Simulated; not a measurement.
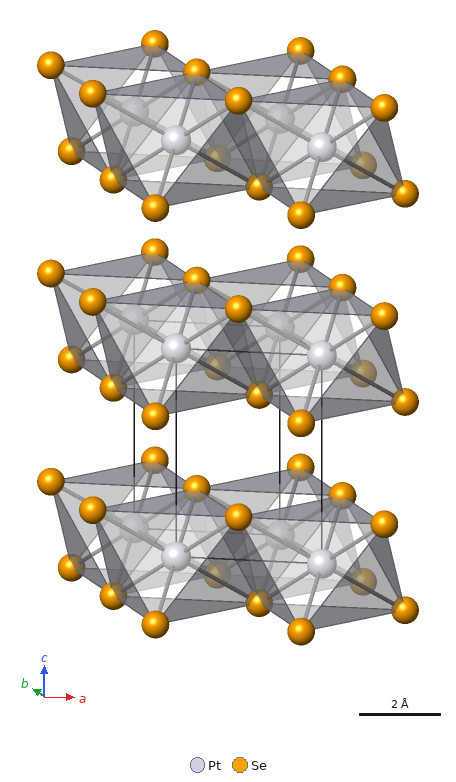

*The structure (polyhedral view of the cell of the calculation, repeated 1 × 1 × 2, seen slightly off an axis; polyhedra are completed across the faces of the cell). An atom can appear more than once, as a periodic image.*

## Wannier-function calculation of PtSe₂ (part 1 of 2)

System: PtSe₂ (P-3m1, 3 atoms in the cell).
Method: maximally localised Wannier functions of HSE06 bands, plane waves, PAW (unnamed code).

The structure was built on a prototype by a generator. The run did not end well. The geometry comes from this level: r2scan-rvv10. It belongs to a series of runs on one base structure; here: all s p, disentangled.

Input
```yaml
crystal:
  lattice:
    - [3.7286503637, 0.0, 0.0]
    - [-1.8643251819, 3.2291059368, 0.0]
    - [0.0, 0.0, 5.2771566385]
  atoms:
    - { symbol: Pt, position: [0.0, 0.0, 0.0] }
    - { symbol: Se, position: [0.3333333333, 0.6666666667, 0.2462188963] }
    - { symbol: Se, position: [0.6666666667, 0.3333333333, 0.7537811037] }
kpoints:
  mp_grid: { grid: [6, 6, 4] }
  band_path:
    path:
      - [0.0, 0.0, 0.0]
      - [0.5, 0.0, 0.0]
      - [0.3333333333, 0.3333333333, 0.0]
      - [0.0, 0.0, 0.5]
      - [0.5, 0.0, 0.5]
      - [0.3333333333, 0.3333333333, 0.5]
      - [0.3, 0.3, 0.0]
      - [0.0, 0.25, 0.3333333333]
    npoints: 1
hamiltonian:
  xc: hse06
scf:
  occupations: { method: fermi_dirac, width: 0.02 }
  n_extra_bands: 12
output:
  forces: false
  stress: false
  eigenvalues: true
  wannier:
    kmesh: [6, 6, 4]
    projections:
      - { species: Se, l: s, shell: 4 }
      - { species: Se, l: p, shell: 4 }
      - { species: Pt, l: s, shell: 6 }
      - { species: Pt, l: p, shell: 6 }
    minimise: true
    write_hr: true
    conv_tol: 1.0e-08
    max_iter: 3000
    disentanglement: { window: [-13.58, 28.63], frozen_window: [4.42, 14.13] }
  write_density: true
  write_potential: true
  elf: true
  volumetric_format: npy
```

Launched with:
```bash
dft run input.yaml --threads 4 --pin off --max-ram 3686MiB --backend cpu --events-out ev --progress --plain --runs-dir out
```

The program's output
```
Pt: the file doesn't list 6p, so it is added from the neutral free atom; the dataset's partial waves leave at most 1.5e-2 of an orbital's norm unspanned inside its sphere
scf.n_extra_bands = 12 over 25 filled bands (N_el = 50.0): the run solves 37 bands
Engine: dft, aarch64-unknown-linux-gnu
Pseudopotentials: kind: paw
Pseudopotential: Pt, paw, valence charge 18, recommended cutoff 420 eV (normal), Pt.paw
Pseudopotential: Se, paw, valence charge 16, recommended cutoff 420 eV (normal), Se.paw
Functional definition: HSE06
  parameter a = 0.25
  parameter omega = 0.11/bohr
  exchange = pbe_x - a*pbe_x_sr(omega) + a*exact_x_sr(omega)
  correlation = pbe_c
Crystal: 3 atoms, lattice volume = 63.538 Å³
Basis set: ecut = 420 eV, 1241 PW (Γ)
Bands: 37, of which v1, the nominal top of the filled ones, is band 25 counted from 1 (24 counted from 0)
Symmetry: 12 space group operations
Space group: P-3m1 (ITA 164), of the structure as read, at distance tolerance 4.0e-5 Å
k-points: 24 of 144
Non-local potential: Pt, projectors of the file, l = 0: 3, l = 1: 2, l = 2: 2, l = 3: 1
Non-local potential: Se, projectors of the file, l = 0: 2, l = 1: 2, l = 2: 3, l = 3: 1
PAW form: soft (Blöchl's): semilocal exchange-correlation on the pseudo side does not see the compensation charge
PAW frozen core: Pt, regenerated for the run's functional, and the local potential with it (the file was generated under x = pbe(κ = 0.804, μ = 0.2195149727645171), c = pbe(β = 0.06672455060314922))
PAW frozen core: Se, regenerated for the run's functional, and the local potential with it (the file was generated under x = pbe(κ = 0.804, μ = 0.2195149727645171), c = pbe(β = 0.06672455060314922))
PAW one-centre angular grid: Pt, 590 points (default); XC on 64 Gauss nodes
PAW one-centre angular grid: Se, 590 points (default); XC on 64 Gauss nodes
Initial density: superposition of atomic densities (neutral atoms: chi_scale 0, normalization atom), corrected by the library's trained network
Initial wavefunctions: pseudopotential atomic-orbital guess
Functional: x = pbe(κ = 0.804, μ = 0.2195149727645171), c = pbe(β = 0.06672455060314922), warm-up for x = pbe(κ = 0.804, μ = 0.2195149727645171) + 0.25 (exact − pbe) at short range (hse, ω = 0.20786987370883472 Å⁻¹), c = pbe(β = 0.06672455060314922); HSE06 as pw.x's `hse` composes it (authors' and Libxc's form: `xc: wpbeh`)
SCF iter   1: F=—  HF=-23462.322377 eV  |F-HF|=—  |Δ(HF+E_count)|=         —  Δρ=5.63e-3  dr2=2.26e-2  ethr=1.77e-3  ⟨swp⟩=10.1  Hψ=3976  notcnv=0
preconditioner: auto → none  [insulator: Δε(μ)=0.241 eV  Ē_g=14.155 eV  σ=0.020 eV  W_gap=0.78  n_scr=22 (ndim 8)  ℏωp=21.9 eV  f_vac=0.051  D(μ)=0.56/eV (n_scr^D=2)]
SCF iter   2: F=—  HF=-23462.326967 eV  |F-HF|=—  |Δ(HF+E_count)|=   4.59e-3  Δρ=5.83e-3  dr2=4.52e-2  ethr=4.51e-5  ⟨swp⟩=4.9  Hψ=2472  notcnv=0  defer=3
iter 3 solved again at ethr=1.22e-6 eV; its pass at ethr=4.51e-5 eV (dr2=6.12e-4 eV) is discarded
SCF iter   3: F=—  HF=-23462.318971 eV  |F-HF|=—  |Δ(HF+E_count)|=   8.00e-3  Δρ=1.11e-3  dr2=6.21e-4  ethr=1.22e-6  ⟨swp⟩=2.1  Hψ=3686  notcnv=0  defer=1
SCF iter   4: F=—  HF=-23462.319025 eV  |F-HF|=—  |Δ(HF+E_count)|=   5.35e-5  Δρ=3.67e-4  dr2=2.94e-5  ethr=1.22e-6  ⟨swp⟩=2.6  Hψ=1596  notcnv=0  defer=1
SCF iter   5: F=—  HF=-23462.319071 eV  |F-HF|=—  |Δ(HF+E_count)|=   4.66e-5  Δρ=7.56e-5  dr2=1.00e-6  ethr=5.88e-8  ⟨swp⟩=3.0  Hψ=1813  notcnv=0  defer=1
SCF iter   6: F=—  HF=-23462.319075 eV  |F-HF|=—  |Δ(HF+E_count)|=   3.28e-6  Δρ=3.01e-5  dr2=1.83e-7  ethr=2.01e-9  ⟨swp⟩=4.0  Hψ=2215  notcnv=0
SCF iter   7: F=—  HF=-23462.319075 eV  |F-HF|=—  |Δ(HF+E_count)|=   5.35e-7  Δρ=4.68e-6  dr2=1.08e-8  ethr=3.66e-10  ⟨swp⟩=3.0  Hψ=1758  notcnv=0
SCF iter   8: F=—  HF=-23462.319075 eV  |F-HF|=—  |Δ(HF+E_count)|=   4.59e-9  Δρ=2.19e-6  dr2=1.92e-9  ethr=2.16e-11  ⟨swp⟩=4.0  Hψ=1932  notcnv=0
SCF iter   9: F=-23462.319075 eV  HF=-23462.319075 eV  |F-HF|=3.64e-12  |Δ(HF+E_count)|=  2.29e-10  Δρ=3.49e-7  dr2=4.20e-11  ethr=3.84e-12  ⟨swp⟩=3.8  Hψ=1767  notcnv=0
SCF 1 converged in 9 iterations: F = -23462.319075 eV  dr2 = 4.20e-11
  greatest PAW one-centre occupation: 1.000 electrons in one spin orbital (limit 2), on the Pt atom at site 0 (counted from 0), in its partial waves of l = 0
Initial density: handed on by an earlier stage of this run
Initial wavefunctions: those handed on with the density
Functional: x = pbe(κ = 0.804, μ = 0.2195149727645171) + 0.25 (exact − pbe) at short range (hse, ω = 0.20786987370883472 Å⁻¹), c = pbe(β = 0.06672455060314922); HSE06 as pw.x's `hse` composes it (authors' and Libxc's form: `xc: wpbeh`)
Exchange kernel: α = 0.2500, screened, ω = 0.2079 Å⁻¹, Wigner–Seitz truncation, v(0) = 1046.2405 eV·Å³, q-mesh 6×6×4, nearest image of the exchange supercell L = 21.11 Å, pair-density grid 15×15×24, without the augmentation charges, whose exchange is taken in its separable form by FFT convolution over the k-point mesh (sized by the pseudopotential files, 24×24×36 at the most), smooth part of the exact exchange by density-matrix convolution
Frozen-core exchange: fock
iter 1 solved again at ethr=2.24e-5 eV; its pass at ethr=1.00e-1 eV (dr2=1.12e-2 eV) is discarded
SCF iter   1: F=—  HF=-23467.547675 eV  |F-HF|=—  |Δ(HF+E_count)|=         —  Δρ=6.98e-3  dr2=1.27e-2  ethr=2.24e-5  ⟨swp⟩=5.0  Hψ=4682  notcnv=0
preconditioner: auto → none  [insulator: Δε(μ)=0.092 eV  Ē_g=15.829 eV  σ=0.020 eV  W_gap=0.76  n_scr=22 (ndim 8)  ℏωp=21.9 eV  f_vac=0.052  D(μ)=0.24/eV (n_scr^D=0)]
SCF iter   2: F=—  HF=-23467.538464 eV  |F-HF|=—  |Δ(HF+E_count)|=   9.21e-3  Δρ=4.27e-3  dr2=8.94e-3  ethr=2.24e-5  ⟨swp⟩=3.0  Hψ=2385  notcnv=0
SCF iter   3: F=—  HF=-23467.538818 eV  |F-HF|=—  |Δ(HF+E_count)|=   3.54e-4  Δρ=2.97e-3  dr2=1.14e-2  ethr=1.56e-5  ⟨swp⟩=3.0  Hψ=2156  notcnv=0
SCF iter   4: F=—  HF=-23467.536730 eV  |F-HF|=—  |Δ(HF+E_count)|=   2.09e-3  Δρ=9.25e-4  dr2=2.09e-3  ethr=1.56e-5  ⟨swp⟩=3.0  Hψ=2039  notcnv=0
SCF iter   5: F=—  HF=-23467.551117 eV  |F-HF|=—  |Δ(HF+E_count)|=   1.44e-2  Δρ=1.47e-3  dr2=7.88e-4  ethr=2.94e-7  ⟨swp⟩=4.0  Hψ=2897  notcnv=0
SCF iter   6: F=—  HF=-23467.550929 eV  |F-HF|=—  |Δ(HF+E_count)|=   1.88e-4  Δρ=2.83e-4  dr2=8.33e-5  ethr=2.94e-7  ⟨swp⟩=3.0  Hψ=1989  notcnv=0
SCF iter   7: F=—  HF=-23467.551303 eV  |F-HF|=—  |Δ(HF+E_count)|=   3.74e-4  Δρ=3.04e-4  dr2=4.29e-5  ethr=2.82e-8  ⟨swp⟩=4.0  Hψ=2203  notcnv=0
SCF iter   8: F=-23467.551293 eV  HF=-23467.551293 eV  |F-HF|=4.76e-8  |Δ(HF+E_count)|=   9.74e-6  Δρ=1.38e-5  dr2=4.10e-6  ethr=2.82e-8  ⟨swp⟩=3.0  Hψ=1659  notcnv=0
SCF 2 stopped early in 8 iterations: F = -23467.551293 eV  dr2 = 4.10e-6
hybrid outer 1: dexx = +1.726e-2 eV, tail = 1.84e-4 eV
Exchange kernel: α = 0.2500, screened, ω = 0.2079 Å⁻¹, Wigner–Seitz truncation, v(0) = 1046.2405 eV·Å³, q-mesh 6×6×4, nearest image of the exchange supercell L = 21.11 Å, pair-density grid 15×15×24, without the augmentation charges, whose exchange is taken in its separable form by FFT convolution over the k-point mesh (sized by the pseudopotential files, 24×24×36 at the most), smooth part of the exact exchange by density-matrix convolution
Frozen-core exchange: fock
SCF iter   1: F=—  HF=-23467.551753 eV  |F-HF|=—  |Δ(HF+E_count)|=         —  Δρ=1.16e-4  dr2=2.89e-6  ethr=1.84e-6  ⟨swp⟩=3.9  Hψ=1921  notcnv=0
preconditioner: auto → none  [insulator: Δε(μ)=0.204 eV  Ē_g=15.837 eV  σ=0.020 eV  W_gap=0.98  n_scr=22 (ndim 8)  ℏωp=21.9 eV  f_vac=0.055  D(μ)=0.02/eV (n_scr^D=0)]
iter 2 solved again at ethr=2.48e-10 eV; its pass at ethr=5.08e-9 eV (dr2=1.24e-7 eV) is discarded
SCF iter   2: F=—  HF=-23467.551754 eV  |F-HF|=—  |Δ(HF+E_count)|=   1.07e-6  Δρ=2.88e-5  dr2=3.89e-7  ethr=2.48e-10  ⟨swp⟩=3.2  Hψ=4129  notcnv=0  defer=12
SCF iter   3: F=—  HF=-23467.551755 eV  |F-HF|=—  |Δ(HF+E_count)|=   1.29e-6  Δρ=1.47e-5  dr2=1.47e-7  ethr=2.48e-10  ⟨swp⟩=3.5  Hψ=2217  notcnv=0
SCF iter   4: F=-23467.551755 eV  HF=-23467.551755 eV  |F-HF|=9.93e-9  |Δ(HF+E_count)|=   4.83e-8  Δρ=3.24e-6  dr2=1.27e-8  ethr=2.21e-10  ⟨swp⟩=3.0  Hψ=1648  notcnv=0
SCF 3 converged in 4 iterations: F = -23467.551755 eV  dr2 = 1.27e-8
```

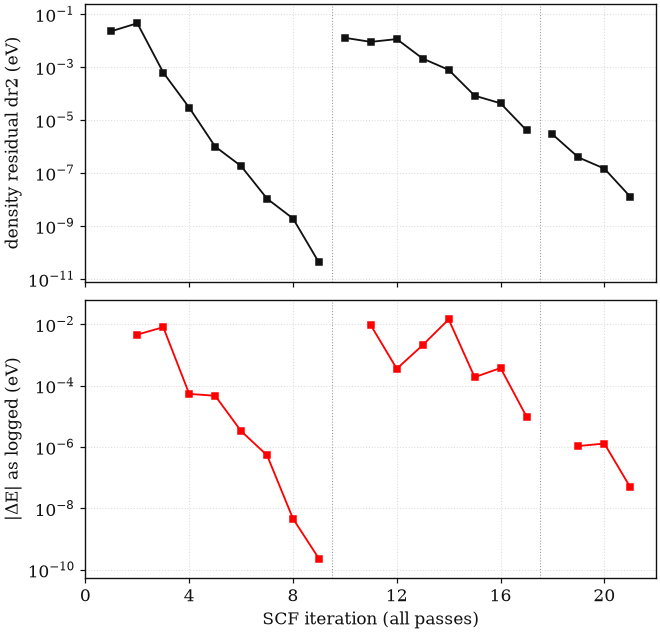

*Convergence of the self-consistent field: density residual dr2 and size of the energy change against the SCF iteration. The run starts with a semilocal functional; after that each stretch between dotted lines is one SCF of the hybrid functional between two exact rebuilds of the exchange operator by the outer loop. Early passes are stopped at a loose threshold.*

The passes take 9, 8 and 4 iterations.

```
hybrid outer 2: dexx = +2.056e-6 eV, tail = 1.33e-7 eV, Δε = 2.55e-3 eV (about 1.20e-4 eV left of the loop's levels)
NSCF: frozen V_eff on 8 k-points
NSCF: frozen V_eff on 27 k-points
the Wannier pass solved 27 of the 144 points of its mesh, and has the states at the others by symmetry: states obtained by the crystal's operations at points that were solved too leave a residual of 2.58e-13 eV (read by the count's bands and the next), within 1.11e-5 eV
NSCF: frozen V_eff on 27 k-points
the Wannier pass solved 27 of the 144 points of its mesh, and has the states at the others by symmetry: states obtained by the crystal's operations at points that were solved too leave a residual of 3.17e-13 eV (read by the count's bands and the next), within 1.11e-5 eV
hybrid SCF converged: 2 outer / 12 inner (+9 warm-up), last move |dexx| = 2.06e-6 eV, tail = 1.33e-7 eV
Stability not checked: this state was not tested for a lower state beside it, because the functional holds exact exchange (a hybrid, or Hartree-Fock), whose exchange loop this test does not read (fock_operator; see scf.lower_state_search)
Free energy (F): -23467.551756 eV
Frozen-core exchange: fock
Harris-Foulkes:  -23467.551756 eV  (|F-HF|=9.93e-9)
Internal energy: -23467.551707 eV  (E = F + TS)
E sigma→0 (E₀):  -23467.551731 eV
Entropy (-TS):   -0.000049 eV (-0.016 meV/atom)
Fermi energy:    12.508171 eV
--- Per-component energies (eV) ---
  E_band       = -1137.030809
  E_kinetic    = 871.834087
  E_local      = -7037.364028  (includes V_loc(G=0)·N_el)
  E_nonlocal   = -990.514014
  E_hartree    = 3255.741769
  E_xc         = -375.725082
  E_vxc        = -396.712658  (∫ρ·V_xc dr)
  E_exx        = -200.213246  (= α·E_x^exact, valence–valence)
  E_paw        = -13172.914922  (= ΣΔE_a)
  E_vpaw       = 304.668921  (= ΣTr[D̂ρ^β])
  E_aug_tail   = -0.000949  (compensation charges beyond the density's cutoff)
  E_ewald      = -5814.225569
  E_core_change = -4.169753  (= ΣΔE_core)
  E_smearing   = -0.000049  (= −TS)
  E_closure    = -0.000000  (closes the sum)
  Σ components = -23467.551756   (vs F -23467.551756, Δ=3.64e-12)
--- Band table (eV; the first three rows and the last of 24) ---
```

The unnamed-code run behind this (3 atoms in its input) lasted 5.7 min of wall time on 4 threads of Arm Neoverse V1, with a peak memory of 2 GiB. The host was shared, and the unnamed code was a development build.
